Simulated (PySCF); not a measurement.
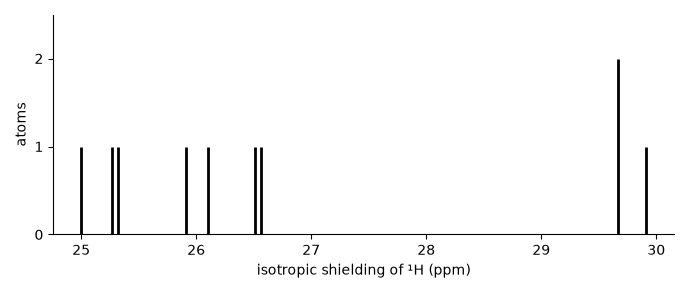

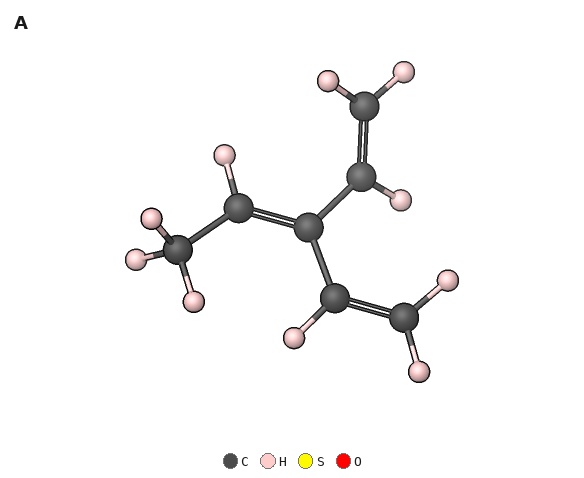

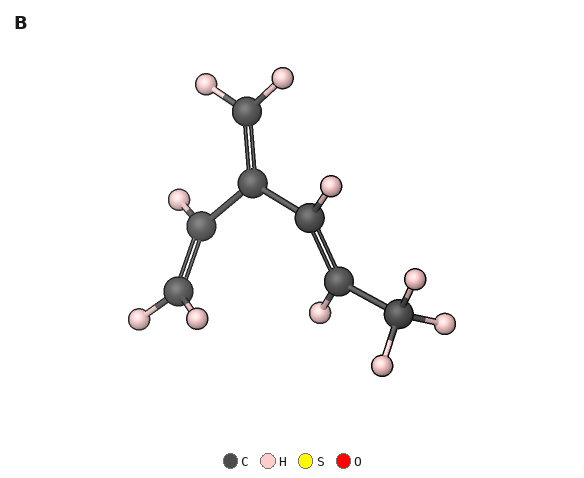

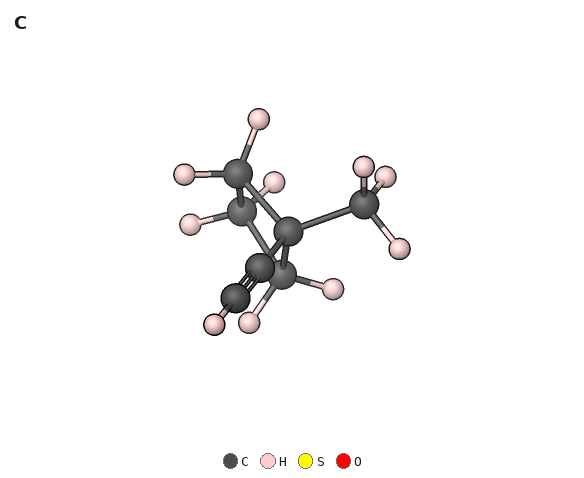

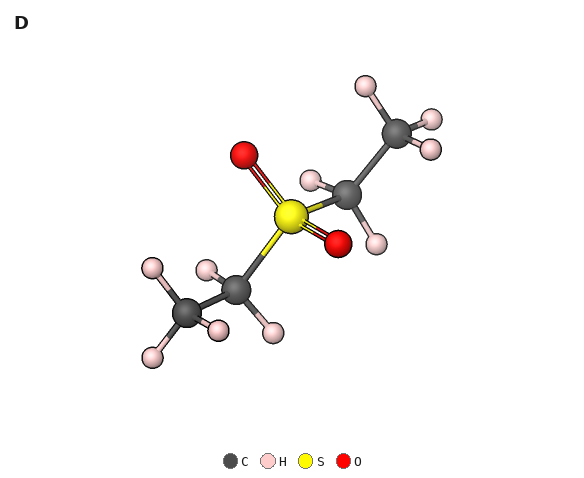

The sticks are computed shieldings of one of the molecules, for one fixed geometry (GFN2-xTB) with near-equal lines merged to their mean. Low shielding means a high chemical shift. Method: GIAO PBE0/pcSseg-1 NMR shielding, non-relativistic, gas phase (PySCF 2.14.0).

### Which molecule gives this pattern?

B, `C=CC(=C)/C=C/C`. Its 10 H atoms give lines at 25.00, 25.27, 25.32, 25.91, 26.11, 26.51, 26.56, 29.67 (2 atoms), 29.91 ppm.

Run times: 4 timed runs behind this (PBE0/pcSseg-1 NMR shielding; inputs of 17 atoms) needed 17 to 35 s of wall time each, on one thread (processor not recorded).
